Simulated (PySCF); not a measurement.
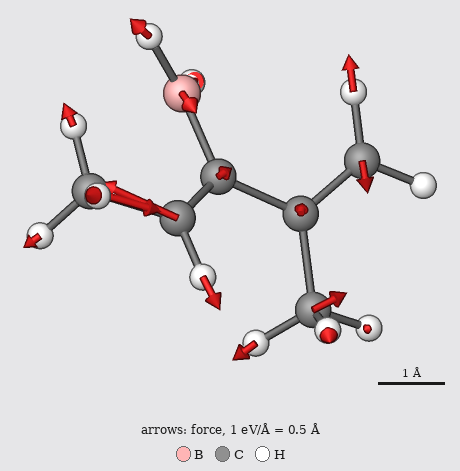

Starting geometry of C6H11B with the computed forces as red arrows. Style: ball-and-stick. Shown from a free direction.

The start comes from GFN2-xTB. Its atoms were then displaced at random by about 0.01 Å.

Level of theory: PySCF 2.14.0, density-fitted response routines, PBE0-D3(BJ)/def2-SVP geometry optimisation, gas phase. 

Q: Is this structure relaxed? If not, where do the atoms go?

A: It isn't relaxed: the largest force vector, on a C atom, is 2.72 eV/Å. The final displacements have little in common with the starting forces (cosine between the two patterns 0.01). An H atom moves most after the best rigid fit: 1.03 Å. Largest moves by element: H 1.03 Å, C 0.44 Å, B 0.37 Å. Near-neighbour distances that change, for instance: C–C 1.542 → 1.486 Å, B–H 1.163 → 1.207 Å, C–H 1.065 → 1.098 Å, C–C 1.341 → 1.366 Å. Bond angles that change, for instance: H–C–H 110.5° → 105.7°, C–C–H 109.6° → 113.6°, C–C–C 125.5° → 129.3°. Among other motions, groups turn about B–C by about 30°, C–C by about 30°. Over 11 geometry steps the energy falls by 7.46 kcal/mol.

The PBE0-D3(BJ)/def2-SVP geometry optimisation behind this (18 atoms in its input) needed 3.3 min of wall time on one thread of Arm Neoverse N1, with a peak memory of 0.68 GiB. The host was shared with other jobs.
